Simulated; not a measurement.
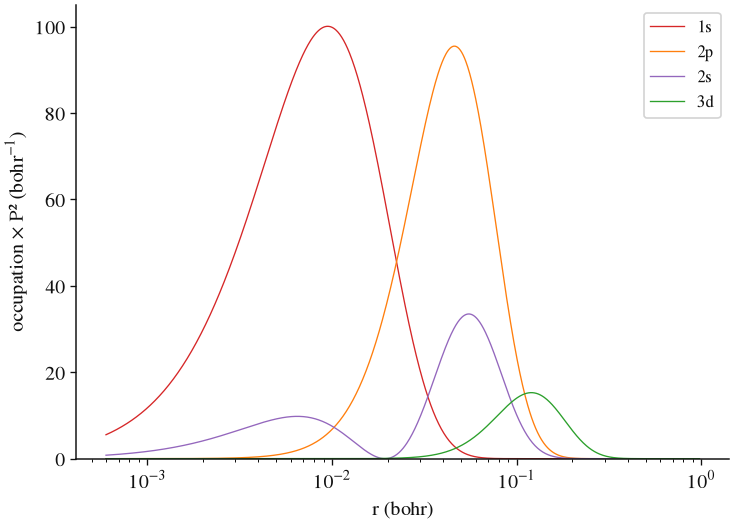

System: Po⁶³⁺ (Z = 84, 21 electrons), configuration [Ar] 3d2 4p1. Level of theory: scalar-relativistic Kohn-Sham, PW91, spin-unpolarised, spherical densities, finite nucleus. Computed with the in-house radial solver.

The plot shows the radial probability densities P² of 2s, 2p, 1s and 3d, each times its occupation.

Question: Describe it and give its main numbers.

Answer: 1s: outer maximum at 0.00948 bohr, ⟨r⟩ = 0.0155 bohr, 0 nodes, eigenvalue −98.02 keV; 2p: outer maximum at 0.0460 bohr, ⟨r⟩ = 0.0592 bohr, 0 nodes, eigenvalue −19.07 keV; 2s: outer maximum at 0.0551 bohr, ⟨r⟩ = 0.0650 bohr, 1 node, eigenvalue −21.52 keV; 3d: outer maximum at 0.120 bohr, ⟨r⟩ = 0.143 bohr, 0 nodes, eigenvalue −6936 eV.

The run behind this needed 0.12 s on one thread of Arm Neoverse N1. The host was shared, so the time is rough.
